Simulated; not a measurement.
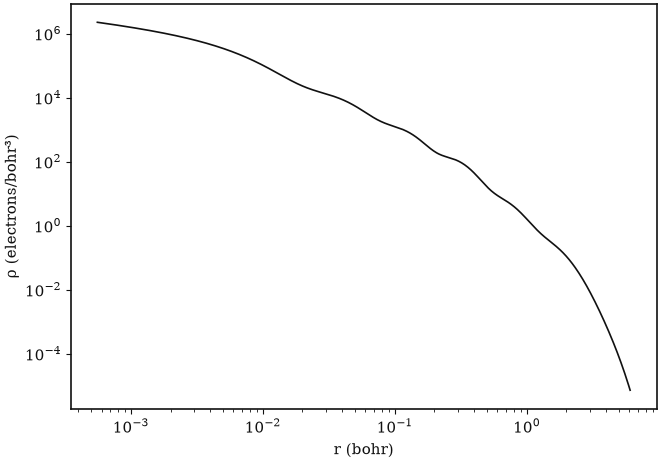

Th³⁺ (Z = 90, 87 electrons); electrons: [Rn] 6d1 (high spin). Method: scalar-relativistic Kohn-Sham, MS2 meta-GGA, spin-polarised, spherical densities, finite nucleus; computed with the in-house radial solver.

The plot shows the electron density ρ(r) on a logarithmic scale.

### Read the plot.

The density falls from 2.2×10⁶ electrons/bohr³ at the inner end (r = 0.00056 bohr) to 0.001 at r = 3.88 bohr, a common measure of the size of an atom or ion. The highest occupied orbital, 6d up (⟨r⟩ = 2.56 bohr, −23.1 eV), is also the most diffuse and sets the fall-off far out: over the last part drawn ln ρ falls by 2.2 per bohr, against 2√(−2ε) = 2.6 for the pure exponential. The steps in the slope mark the shells; the radial density has its minima at 0.018, 0.077 and 0.22 bohr.

The run behind this needed 0.28 s of wall time on one thread of Arm Neoverse V2. The host was shared with other jobs, which can slow a run.
